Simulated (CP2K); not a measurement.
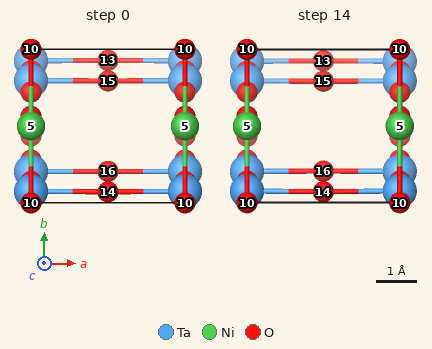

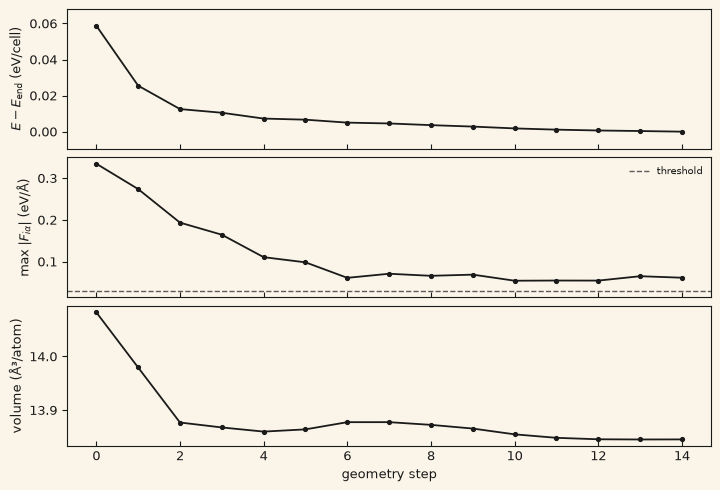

First and last geometry of a relaxation of solid Ta₄NiO₁₁ (a generated structure, set up in Cmmm), with the history of the run. The picture is a ball-and-stick view of the cell of the calculation, seen along the c axis.

The run lets cell and atoms move.

The calculation used Kohn-Sham DFT of a periodic cell, PBE, GTH-PBE with SR-DZVP basis (CP2K 2026.2). (k-point mesh 5 × 5 × 5; occupations fermi-dirac; smearing width 0.05 eV; target pressure 0 GPa; optimiser BFGS; collinear spin)

### Read the history and describe the run.

The run was cut off at its time limit before the relaxation converged, so the last structure is only a point on the way. Over 14 geometry steps the energy falls by 58.8 meV per cell of the calculation. Largest force component: 0.33 eV/Å at the start, 0.062 eV/Å at the end. Pressure: −3.38 GPa at the start and −0.08 GPa at the end. The largest moves relative to the cell, 0.029 Å, are those of O atoms. By element the largest moves are O 0.029 Å, Ta 0.005 Å. Ni stays in place. The volume changes by −1.7 %, with a 3.886 → 3.855 Å (−0.8 %), b 3.910 → 3.895 Å (−0.4 %), c 14.958 → 14.885 Å (−0.5 %). Near-neighbour distances that change, for instance: Ta–Ta 3.339 → 3.317 Å, Ni–O 1.885 → 1.904 Å, O–Ta 2.211 → 2.194 Å, O–Ta 1.943 → 1.928 Å. The space group stays Cmmm (No. 65).

```json
{"step": "0", "E − E(0), meV/atom": "0.00", "largest force component, eV/Å": "0.3347", "pressure, GPa": "-3.38", "volume, Å³/atom": "14.082"}
{"step": "1", "E − E(0), meV/atom": "-2.08", "largest force component, eV/Å": "0.2739", "pressure, GPa": "-1.89", "volume, Å³/atom": "13.979"}
{"step": "2", "E − E(0), meV/atom": "-2.89", "largest force component, eV/Å": "0.1936", "pressure, GPa": "-0.33", "volume, Å³/atom": "13.877"}
{"step": "3", "E − E(0), meV/atom": "-3.02", "largest force component, eV/Å": "0.1645", "pressure, GPa": "-0.20", "volume, Å³/atom": "13.868"}
{"step": "4", "E − E(0), meV/atom": "-3.22", "largest force component, eV/Å": "0.1107", "pressure, GPa": "-0.12", "volume, Å³/atom": "13.860"}
{"step": "5", "E − E(0), meV/atom": "-3.26", "largest force component, eV/Å": "0.0984", "pressure, GPa": "-0.19", "volume, Å³/atom": "13.864"}
{"step": "6", "E − E(0), meV/atom": "-3.36", "largest force component, eV/Å": "0.0612", "pressure, GPa": "-0.44", "volume, Å³/atom": "13.878"}
{"step": "7", "E − E(0), meV/atom": "-3.39", "largest force component, eV/Å": "0.0710", "pressure, GPa": "-0.44", "volume, Å³/atom": "13.878"}
{"step": "8", "E − E(0), meV/atom": "-3.45", "largest force component, eV/Å": "0.0661", "pressure, GPa": "-0.38", "volume, Å³/atom": "13.873"}
{"step": "9", "E − E(0), meV/atom": "-3.50", "largest force component, eV/Å": "0.0689", "pressure, GPa": "-0.29", "volume, Å³/atom": "13.866"}
{"step": "10", "E − E(0), meV/atom": "-3.56", "largest force component, eV/Å": "0.0543", "pressure, GPa": "-0.15", "volume, Å³/atom": "13.855"}
{"step": "11", "E − E(0), meV/atom": "-3.60", "largest force component, eV/Å": "0.0548", "pressure, GPa": "-0.07", "volume, Å³/atom": "13.848"}
{"step": "12", "E − E(0), meV/atom": "-3.63", "largest force component, eV/Å": "0.0546", "pressure, GPa": "-0.05", "volume, Å³/atom": "13.846"}
{"step": "13", "E − E(0), meV/atom": "-3.65", "largest force component, eV/Å": "0.0651", "pressure, GPa": "-0.06", "volume, Å³/atom": "13.845"}
{"step": "14", "E − E(0), meV/atom": "-3.67", "largest force component, eV/Å": "0.0615", "pressure, GPa": "-0.08", "volume, Å³/atom": "13.845"}
```

Timing: the PBE cell relaxation behind this (16 atoms in its input) was stopped at its time limit after 74 min of wall time on 6 MPI ranks of Intel Xeon Platinum 8259CL (Skylake/Cascade Lake). Launch command: `OMP_NUM_THREADS=1 mpirun -n 6 cp2k.psmp -i ta4nio11_vcrelax.inp -o ta4nio11_vcrelax.out`. The host was shared with other jobs.
